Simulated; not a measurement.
**Run report: SiN2H8O, molecular dynamics (part 1 of 4)**

- system: SiN2H8O
- method: RKS B3LYP/6-31G*

It belongs to a series of runs on one base structure; here: dynamics from the highest image of the converged band.

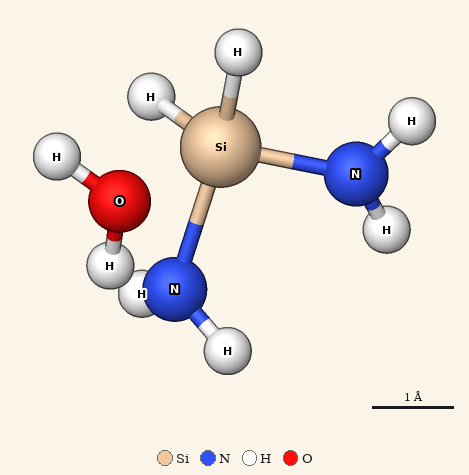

*The input geometry (ball-and-stick view, seen at a tilt).*

**Input file**
```yaml
crystal:
  periodic: [false, false, false]
  atoms:
    - { symbol: Si, position_ang: [-0.136613, -0.177129, -0.05142] }
    - { symbol: "N", position_ang: [-0.054115, -0.497127, 1.849096] }
    - { symbol: H, position_ang: [0.009938, -1.479402, 2.103974] }
    - { symbol: H, position_ang: [0.623107, 0.033676, 2.393282] }
    - { symbol: "N", position_ang: [1.495783, 0.388357, -0.164901] }
    - { symbol: H, position_ang: [2.245616, 0.117279, 0.457868] }
    - { symbol: H, position_ang: [1.824349, 0.827614, -1.015063] }
    - { symbol: H, position_ang: [-0.584539, 0.489174, -1.328999] }
    - { symbol: H, position_ang: [-0.549415, -1.598941, -0.312747] }
    - { symbol: O, position_ang: [-1.719904, 0.710941, 0.795856] }
    - { symbol: H, position_ang: [-2.584576, 0.427513, 0.45659] }
    - { symbol: H, position_ang: [-1.321328, 0.145343, 1.668166] }
basis:
  gaussian: { orbitals: "6-31G*" }
hamiltonian:
  xc: b3lyp
md:
  timestep: 0.5
  n_steps: 200
  ensemble: nve
  temperature: 300.0
  initial_velocities: maxwell_boltzmann
  seed: 8234
```

Launched with:
```bash
dft run input.yaml --threads 1 --pin off --max-ram 2048MiB --backend cpu --events-out ev --progress --plain --runs-dir out
```

**The program's output**
```
Engine: dft, x86_64-unknown-linux-gnu
Functional definition: B3LYP
  parameter a0 = 0.2
  parameter ax = 0.72
  parameter ac = 0.81
  exchange = (1 - a0 - ax)*slater_x + ax*b88_x + a0*exact_x
  correlation = (1 - ac)*vwn_rpa_c + ac*lyp_c
906 factors; integrals over basis functions are off by at most 6.0e-4 eV
mean field evaluation 1: about -13022.7844 eV, gradient 8.1e1 eV
mean field evaluation 2: about -13007.3352 eV, gradient 1.2e2 eV
mean field evaluation 4: about -13035.0693 eV, gradient 5.1e0 eV
mean field evaluation 8: about -13035.1391 eV, gradient 7.9e-2 eV
mean field -13035.13911833 eV, -479.0325270638 hartree, gradient 1.8e-5 eV, S^2 0.000000; 0 other end points of the search recorded, 0 dependent functions left out
the calculation of the forces begins
reference -13035.13933926 eV, -479.0325351829 hartree; 22, 22 occupied and 58, 58 virtual orbitals, 906 factors
md step     0: t =     0.00 fs  T =   300.0 K  F+E_penalty+E_count = -13035.13911833 eV  E_kin = 0.387780 eV  conserved = -13034.75133833 eV  (25 SCF iters)
these checks for a lower state are left out or cut short: starts, cluster_reference, orbital_swaps, neighbouring_geometries, increment
906 factors; integrals over basis functions are off by at most 6.0e-4 eV
mean field evaluation 16: about -13035.1057 eV, gradient 1.3e0 eV
mean field -13035.12875811 eV, -479.0321463328 hartree, gradient 8.1e-5 eV, S^2 0.000000; 0 other end points of the search recorded, 0 dependent functions left out
the calculation of the forces begins
reference -13035.12897895 eV, -479.0321544487 hartree; 22, 22 occupied and 58, 58 virtual orbitals, 906 factors
md step     1: t =     0.50 fs  T =   292.1 K  F+E_penalty+E_count = -13035.12875811 eV  E_kin = 0.377554 eV  conserved = -13034.75120433 eV  (27 SCF iters)
[... from here on the SCF iterations and repeated set-up lines of each step are left out, up to the last step ...]
md step     2: t =     1.00 fs  T =   270.8 K  F+E_penalty+E_count = -13035.10066738 eV  E_kin = 0.350022 eV  conserved = -13034.75064581 eV  (26 SCF iters)
md step     3: t =     1.50 fs  T =   242.9 K  F+E_penalty+E_count = -13035.06383107 eV  E_kin = 0.313940 eV  conserved = -13034.74989076 eV  (26 SCF iters)
md step     4: t =     2.00 fs  T =   217.2 K  F+E_penalty+E_count = -13035.03007767 eV  E_kin = 0.280758 eV  conserved = -13034.74932010 eV  (25 SCF iters)
md step     5: t =     2.50 fs  T =   200.4 K  F+E_penalty+E_count = -13035.00830313 eV  E_kin = 0.259085 eV  conserved = -13034.74921804 eV  (26 SCF iters)
md step     6: t =     3.00 fs  T =   193.9 K  F+E_penalty+E_count = -13035.00023137 eV  E_kin = 0.250675 eV  conserved = -13034.74955628 eV  (26 SCF iters)
md step     7: t =     3.50 fs  T =   194.0 K  F+E_penalty+E_count = -13035.00077137 eV  E_kin = 0.250723 eV  conserved = -13034.75004856 eV  (25 SCF iters)
md step     8: t =     4.00 fs  T =   194.8 K  F+E_penalty+E_count = -13035.00224118 eV  E_kin = 0.251842 eV  conserved = -13034.75039894 eV  (26 SCF iters)
md step     9: t =     4.50 fs  T =   192.2 K  F+E_penalty+E_count = -13034.99891184 eV  E_kin = 0.248433 eV  conserved = -13034.75047915 eV  (29 SCF iters)
md step    10: t =     5.00 fs  T =   184.8 K  F+E_penalty+E_count = -13034.98915662 eV  E_kin = 0.238828 eV  conserved = -13034.75032846 eV  (29 SCF iters)
md step    11: t =     5.50 fs  T =   174.0 K  F+E_penalty+E_count = -13034.97502878 eV  E_kin = 0.224966 eV  conserved = -13034.75006264 eV  (29 SCF iters)
md step    12: t =     6.00 fs  T =   163.0 K  F+E_penalty+E_count = -13034.96051831 eV  E_kin = 0.210715 eV  conserved = -13034.74980373 eV  (29 SCF iters)
md step    13: t =     6.50 fs  T =   154.7 K  F+E_penalty+E_count = -13034.94960201 eV  E_kin = 0.199953 eV  conserved = -13034.74964903 eV  (29 SCF iters)
md step    14: t =     7.00 fs  T =   150.8 K  F+E_penalty+E_count = -13034.94464044 eV  E_kin = 0.194980 eV  conserved = -13034.74966025 eV  (29 SCF iters)
md step    15: t =     7.50 fs  T =   151.3 K  F+E_penalty+E_count = -13034.94537930 eV  E_kin = 0.195531 eV  conserved = -13034.74984867 eV  (28 SCF iters)
md step    16: t =     8.00 fs  T =   153.7 K  F+E_penalty+E_count = -13034.94879032 eV  E_kin = 0.198626 eV  conserved = -13034.75016455 eV  (30 SCF iters)
md step    17: t =     8.50 fs  T =   154.3 K  F+E_penalty+E_count = -13034.94991435 eV  E_kin = 0.199417 eV  conserved = -13034.75049723 eV  (30 SCF iters)
md step    18: t =     9.00 fs  T =   149.3 K  F+E_penalty+E_count = -13034.94366988 eV  E_kin = 0.192977 eV  conserved = -13034.75069335 eV  (25 SCF iters)
md step    19: t =     9.50 fs  T =   136.7 K  F+E_penalty+E_count = -13034.92728006 eV  E_kin = 0.176676 eV  conserved = -13034.75060420 eV  (27 SCF iters)
md step    20: t =    10.00 fs  T =   117.9 K  F+E_penalty+E_count = -13034.90252364 eV  E_kin = 0.152355 eV  conserved = -13034.75016888 eV  (27 SCF iters)
md step    21: t =    10.50 fs  T =    98.2 K  F+E_penalty+E_count = -13034.87650043 eV  E_kin = 0.126990 eV  conserved = -13034.74951026 eV  (27 SCF iters)
md step    22: t =    11.00 fs  T =    85.6 K  F+E_penalty+E_count = -13034.85956190 eV  E_kin = 0.110619 eV  conserved = -13034.74894334 eV  (23 SCF iters)
md step    23: t =    11.50 fs  T =    86.4 K  F+E_penalty+E_count = -13034.86044935 eV  E_kin = 0.111640 eV  conserved = -13034.74880927 eV  (24 SCF iters)
md step    24: t =    12.00 fs  T =   102.1 K  F+E_penalty+E_count = -13034.88120175 eV  E_kin = 0.131983 eV  conserved = -13034.74921922 eV  (26 SCF iters)
md step    25: t =    12.50 fs  T =   128.1 K  F+E_penalty+E_count = -13034.91552768 eV  E_kin = 0.165566 eV  conserved = -13034.74996186 eV  (27 SCF iters)
md step    26: t =    13.00 fs  T =   155.7 K  F+E_penalty+E_count = -13034.95195242 eV  E_kin = 0.201277 eV  conserved = -13034.75067519 eV  (26 SCF iters)
md step    27: t =    13.50 fs  T =   176.6 K  F+E_penalty+E_count = -13034.97930316 eV  E_kin = 0.228215 eV  conserved = -13034.75108802 eV  (29 SCF iters)
md step    28: t =    14.00 fs  T =   185.6 K  F+E_penalty+E_count = -13034.99100618 eV  E_kin = 0.239894 eV  conserved = -13034.75111225 eV  (29 SCF iters)
md step    29: t =    14.50 fs  T =   182.5 K  F+E_penalty+E_count = -13034.98663731 eV  E_kin = 0.235839 eV  conserved = -13034.75079805 eV  (28 SCF iters)
md step    30: t =    15.00 fs  T =   170.9 K  F+E_penalty+E_count = -13034.97122529 eV  E_kin = 0.220957 eV  conserved = -13034.75026829 eV  (29 SCF iters)
md step    31: t =    15.50 fs  T =   157.5 K  F+E_penalty+E_count = -13034.95324588 eV  E_kin = 0.203548 eV  conserved = -13034.74969818 eV  (30 SCF iters)
md step    32: t =    16.00 fs  T =   148.9 K  F+E_penalty+E_count = -13034.94174142 eV  E_kin = 0.192441 eV  conserved = -13034.74930044 eV  (30 SCF iters)
md step    33: t =    16.50 fs  T =   149.8 K  F+E_penalty+E_count = -13034.94294618 eV  E_kin = 0.193687 eV  conserved = -13034.74925922 eV  (23 SCF iters)
md step    34: t =    17.00 fs  T =   160.8 K  F+E_penalty+E_count = -13034.95748898 eV  E_kin = 0.207865 eV  conserved = -13034.74962414 eV  (22 SCF iters)
md step    35: t =    17.50 fs  T =   177.5 K  F+E_penalty+E_count = -13034.97971697 eV  E_kin = 0.229462 eV  conserved = -13034.75025507 eV  (28 SCF iters)
md step    36: t =    18.00 fs  T =   192.7 K  F+E_penalty+E_count = -13034.99991090 eV  E_kin = 0.249035 eV  conserved = -13034.75087559 eV  (29 SCF iters)
md step    37: t =    18.50 fs  T =   199.1 K  F+E_penalty+E_count = -13035.00856458 eV  E_kin = 0.257364 eV  conserved = -13034.75120043 eV  (26 SCF iters)
md step    38: t =    19.00 fs  T =   193.2 K  F+E_penalty+E_count = -13035.00081507 eV  E_kin = 0.249760 eV  conserved = -13034.75105496 eV  (29 SCF iters)
md step    39: t =    19.50 fs  T =   176.9 K  F+E_penalty+E_count = -13034.97910494 eV  E_kin = 0.228639 eV  conserved = -13034.75046596 eV  (27 SCF iters)
md step    40: t =    20.00 fs  T =   157.0 K  F+E_penalty+E_count = -13034.95265891 eV  E_kin = 0.202963 eV  conserved = -13034.74969566 eV  (29 SCF iters)
md step    41: t =    20.50 fs  T =   142.5 K  F+E_penalty+E_count = -13034.93337324 eV  E_kin = 0.184231 eV  conserved = -13034.74914214 eV  (28 SCF iters)
md step    42: t =    21.00 fs  T =   139.8 K  F+E_penalty+E_count = -13034.92975480 eV  E_kin = 0.180658 eV  conserved = -13034.74909721 eV  (22 SCF iters)
md step    43: t =    21.50 fs  T =   149.3 K  F+E_penalty+E_count = -13034.94254719 eV  E_kin = 0.193012 eV  conserved = -13034.74953497 eV  (24 SCF iters)
md step    44: t =    22.00 fs  T =   166.2 K  F+E_penalty+E_count = -13034.96504139 eV  E_kin = 0.214879 eV  conserved = -13034.75016223 eV  (26 SCF iters)
md step    45: t =    22.50 fs  T =   183.2 K  F+E_penalty+E_count = -13034.98740500 eV  E_kin = 0.236741 eV  conserved = -13034.75066409 eV  (25 SCF iters)
md step    46: t =    23.00 fs  T =   193.9 K  F+E_penalty+E_count = -13035.00151074 eV  E_kin = 0.250620 eV  conserved = -13034.75089107 eV  (24 SCF iters)
md step    47: t =    23.50 fs  T =   195.4 K  F+E_penalty+E_count = -13035.00344513 eV  E_kin = 0.252585 eV  conserved = -13034.75085997 eV  (25 SCF iters)
md step    48: t =    24.00 fs  T =   187.9 K  F+E_penalty+E_count = -13034.99349875 eV  E_kin = 0.242848 eV  conserved = -13034.75065109 eV  (25 SCF iters)
md step    49: t =    24.50 fs  T =   173.8 K  F+E_penalty+E_count = -13034.97503265 eV  E_kin = 0.224704 eV  conserved = -13034.75032881 eV  (25 SCF iters)
md step    50: t =    25.00 fs  T =   157.4 K  F+E_penalty+E_count = -13034.95341135 eV  E_kin = 0.203476 eV  conserved = -13034.74993514 eV  (25 SCF iters)
md step    51: t =    25.50 fs  T =   143.6 K  F+E_penalty+E_count = -13034.93515315 eV  E_kin = 0.185613 eV  conserved = -13034.74954040 eV  (26 SCF iters)
md step    52: t =    26.00 fs  T =   137.2 K  F+E_penalty+E_count = -13034.92661973 eV  E_kin = 0.177328 eV  conserved = -13034.74929151 eV  (26 SCF iters)
md step    53: t =    26.50 fs  T =   141.0 K  F+E_penalty+E_count = -13034.93167826 eV  E_kin = 0.182311 eV  conserved = -13034.74936681 eV  (25 SCF iters)
md step    54: t =    27.00 fs  T =   154.2 K  F+E_penalty+E_count = -13034.94909570 eV  E_kin = 0.199272 eV  conserved = -13034.74982390 eV  (26 SCF iters)
md step    55: t =    27.50 fs  T =   171.3 K  F+E_penalty+E_count = -13034.97187085 eV  E_kin = 0.221398 eV  conserved = -13034.75047295 eV  (25 SCF iters)
md step    56: t =    28.00 fs  T =   185.1 K  F+E_penalty+E_count = -13034.99021748 eV  E_kin = 0.239272 eV  conserved = -13034.75094556 eV  (24 SCF iters)
md step    57: t =    28.50 fs  T =   190.4 K  F+E_penalty+E_count = -13034.99706779 eV  E_kin = 0.246117 eV  conserved = -13034.75095039 eV  (24 SCF iters)
md step    58: t =    29.00 fs  T =   187.1 K  F+E_penalty+E_count = -13034.99236219 eV  E_kin = 0.241861 eV  conserved = -13034.75050075 eV  (26 SCF iters)
md step    59: t =    29.50 fs  T =   180.2 K  F+E_penalty+E_count = -13034.98280167 eV  E_kin = 0.232880 eV  conserved = -13034.74992145 eV  (24 SCF iters)
md step    60: t =    30.00 fs  T =   175.9 K  F+E_penalty+E_count = -13034.97701888 eV  E_kin = 0.227413 eV  conserved = -13034.74960597 eV  (26 SCF iters)
md step    61: t =    30.50 fs  T =   178.0 K  F+E_penalty+E_count = -13034.97975811 eV  E_kin = 0.230045 eV  conserved = -13034.74971330 eV  (26 SCF iters)
md step    62: t =    31.00 fs  T =   185.2 K  F+E_penalty+E_count = -13034.98944600 eV  E_kin = 0.239361 eV  conserved = -13034.75008492 eV  (26 SCF iters)
md step    63: t =    31.50 fs  T =   193.4 K  F+E_penalty+E_count = -13035.00041347 eV  E_kin = 0.249980 eV  conserved = -13034.75043308 eV  (26 SCF iters)
md step    64: t =    32.00 fs  T =   198.5 K  F+E_penalty+E_count = -13035.00714485 eV  E_kin = 0.256570 eV  conserved = -13034.75057471 eV  (26 SCF iters)
md step    65: t =    32.50 fs  T =   198.6 K  F+E_penalty+E_count = -13035.00715137 eV  E_kin = 0.256647 eV  conserved = -13034.75050463 eV  (26 SCF iters)
md step    66: t =    33.00 fs  T =   194.1 K  F+E_penalty+E_count = -13035.00124037 eV  E_kin = 0.250916 eV  conserved = -13034.75032395 eV  (26 SCF iters)
md step    67: t =    33.50 fs  T =   187.2 K  F+E_penalty+E_count = -13034.99210386 eV  E_kin = 0.241963 eV  conserved = -13034.75014057 eV  (26 SCF iters)
md step    68: t =    34.00 fs  T =   180.0 K  F+E_penalty+E_count = -13034.98269275 eV  E_kin = 0.232682 eV  conserved = -13034.75001043 eV  (26 SCF iters)
md step    69: t =    34.50 fs  T =   174.4 K  F+E_penalty+E_count = -13034.97530586 eV  E_kin = 0.225378 eV  conserved = -13034.74992811 eV  (26 SCF iters)
md step    70: t =    35.00 fs  T =   171.5 K  F+E_penalty+E_count = -13034.97158107 eV  E_kin = 0.221725 eV  conserved = -13034.74985631 eV  (29 SCF iters)
md step    71: t =    35.50 fs  T =   172.6 K  F+E_penalty+E_count = -13034.97292791 eV  E_kin = 0.223137 eV  conserved = -13034.74979043 eV  (29 SCF iters)
md step    72: t =    36.00 fs  T =   178.5 K  F+E_penalty+E_count = -13034.98048051 eV  E_kin = 0.230675 eV  conserved = -13034.74980540 eV  (28 SCF iters)
md step    73: t =    36.50 fs  T =   188.8 K  F+E_penalty+E_count = -13034.99398221 eV  E_kin = 0.243982 eV  conserved = -13034.75000052 eV  (29 SCF iters)
md step    74: t =    37.00 fs  T =   201.2 K  F+E_penalty+E_count = -13035.01046018 eV  E_kin = 0.260108 eV  conserved = -13034.75035252 eV  (28 SCF iters)
md step    75: t =    37.50 fs  T =   212.0 K  F+E_penalty+E_count = -13035.02471522 eV  E_kin = 0.274060 eV  conserved = -13034.75065544 eV  (28 SCF iters)
md step    76: t =    38.00 fs  T =   217.9 K  F+E_penalty+E_count = -13035.03233888 eV  E_kin = 0.281655 eV  conserved = -13034.75068406 eV  (29 SCF iters)
md step    77: t =    38.50 fs  T =   218.5 K  F+E_penalty+E_count = -13035.03290232 eV  E_kin = 0.282474 eV  conserved = -13034.75042866 eV  (29 SCF iters)
md step    78: t =    39.00 fs  T =   216.6 K  F+E_penalty+E_count = -13035.03004888 eV  E_kin = 0.279929 eV  conserved = -13034.75011950 eV  (26 SCF iters)
md step    79: t =    39.50 fs  T =   215.2 K  F+E_penalty+E_count = -13035.02819149 eV  E_kin = 0.278194 eV  conserved = -13034.74999717 eV  (25 SCF iters)
md step    80: t =    40.00 fs  T =   215.8 K  F+E_penalty+E_count = -13035.02904242 eV  E_kin = 0.278950 eV  conserved = -13034.75009272 eV  (26 SCF iters)
md step    81: t =    40.50 fs  T =   217.3 K  F+E_penalty+E_count = -13035.03110240 eV  E_kin = 0.280857 eV  conserved = -13034.75024502 eV  (26 SCF iters)
md step    82: t =    41.00 fs  T =   217.9 K  F+E_penalty+E_count = -13035.03194198 eV  E_kin = 0.281652 eV  conserved = -13034.75028985 eV  (26 SCF iters)
md step    83: t =    41.50 fs  T =   217.0 K  F+E_penalty+E_count = -13035.03066715 eV  E_kin = 0.280481 eV  conserved = -13034.75018606 eV  (26 SCF iters)
md step    84: t =    42.00 fs  T =   215.5 K  F+E_penalty+E_count = -13035.02862101 eV  E_kin = 0.278612 eV  conserved = -13034.75000933 eV  (27 SCF iters)
md step    85: t =    42.50 fs  T =   215.4 K  F+E_penalty+E_count = -13035.02833340 eV  E_kin = 0.278462 eV  conserved = -13034.74987121 eV  (27 SCF iters)
md step    86: t =    43.00 fs  T =   218.2 K  F+E_penalty+E_count = -13035.03185550 eV  E_kin = 0.282003 eV  conserved = -13034.74985231 eV  (29 SCF iters)
md step    87: t =    43.50 fs  T =   224.0 K  F+E_penalty+E_count = -13035.03952131 eV  E_kin = 0.289554 eV  conserved = -13034.74996776 eV  (29 SCF iters)
md step    88: t =    44.00 fs  T =   231.8 K  F+E_penalty+E_count = -13035.04971639 eV  E_kin = 0.299561 eV  conserved = -13034.75015578 eV  (29 SCF iters)
md step    89: t =    44.50 fs  T =   239.5 K  F+E_penalty+E_count = -13035.05981616 eV  E_kin = 0.309514 eV  conserved = -13034.75030169 eV  (29 SCF iters)
md step    90: t =    45.00 fs  T =   245.7 K  F+E_penalty+E_count = -13035.06787084 eV  E_kin = 0.317554 eV  conserved = -13034.75031714 eV  (28 SCF iters)
md step    91: t =    45.50 fs  T =   250.4 K  F+E_penalty+E_count = -13035.07385295 eV  E_kin = 0.323624 eV  conserved = -13034.75022899 eV  (29 SCF iters)
md step    92: t =    46.00 fs  T =   254.6 K  F+E_penalty+E_count = -13035.07921125 eV  E_kin = 0.329039 eV  conserved = -13034.75017265 eV  (28 SCF iters)
md step    93: t =    46.50 fs  T =   258.9 K  F+E_penalty+E_count = -13035.08492459 eV  E_kin = 0.334680 eV  conserved = -13034.75024425 eV  (28 SCF iters)
md step    94: t =    47.00 fs  T =   262.9 K  F+E_penalty+E_count = -13035.09015508 eV  E_kin = 0.339782 eV  conserved = -13034.75037300 eV  (28 SCF iters)
md step    95: t =    47.50 fs  T =   265.2 K  F+E_penalty+E_count = -13035.09319734 eV  E_kin = 0.342787 eV  conserved = -13034.75041016 eV  (27 SCF iters)
md step    96: t =    48.00 fs  T =   265.5 K  F+E_penalty+E_count = -13035.09350025 eV  E_kin = 0.343175 eV  conserved = -13034.75032554 eV  (27 SCF iters)
md step    97: t =    48.50 fs  T =   264.5 K  F+E_penalty+E_count = -13035.09210244 eV  E_kin = 0.341868 eV  conserved = -13034.75023477 eV  (26 SCF iters)
md step    98: t =    49.00 fs  T =   262.9 K  F+E_penalty+E_count = -13035.09010032 eV  E_kin = 0.339871 eV  conserved = -13034.75022971 eV  (29 SCF iters)
md step    99: t =    49.50 fs  T =   260.8 K  F+E_penalty+E_count = -13035.08741882 eV  E_kin = 0.337157 eV  conserved = -13034.75026229 eV  (29 SCF iters)
md step   100: t =    50.00 fs  T =   257.8 K  F+E_penalty+E_count = -13035.08349670 eV  E_kin = 0.333279 eV  conserved = -13034.75021730 eV  (29 SCF iters)
md step   101: t =    50.50 fs  T =   254.4 K  F+E_penalty+E_count = -13035.07892717 eV  E_kin = 0.328879 eV  conserved = -13034.75004851 eV  (29 SCF iters)
md step   102: t =    51.00 fs  T =   252.5 K  F+E_penalty+E_count = -13035.07614907 eV  E_kin = 0.326330 eV  conserved = -13034.74981883 eV  (29 SCF iters)
md step   103: t =    51.50 fs  T =   254.4 K  F+E_penalty+E_count = -13035.07854204 eV  E_kin = 0.328898 eV  conserved = -13034.74964370 eV  (29 SCF iters)
md step   104: t =    52.00 fs  T =   262.3 K  F+E_penalty+E_count = -13035.08869026 eV  E_kin = 0.339069 eV  conserved = -13034.74962127 eV  (28 SCF iters)
md step   105: t =    52.50 fs  T =   276.3 K  F+E_penalty+E_count = -13035.10687682 eV  E_kin = 0.357086 eV  conserved = -13034.74979069 eV  (29 SCF iters)
md step   106: t =    53.00 fs  T =   294.3 K  F+E_penalty+E_count = -13035.13049483 eV  E_kin = 0.380383 eV  conserved = -13034.75011224 eV  (27 SCF iters)
```

Run time: the B3LYP/6-31G* dynamics run behind this (12 atoms in its input) needed 6.5 min (wall time) on one thread of Intel Xeon 6975P-C (Granite Rapids), with a peak memory of 0.18 GiB. The host was shared with other jobs. The program was a development build.
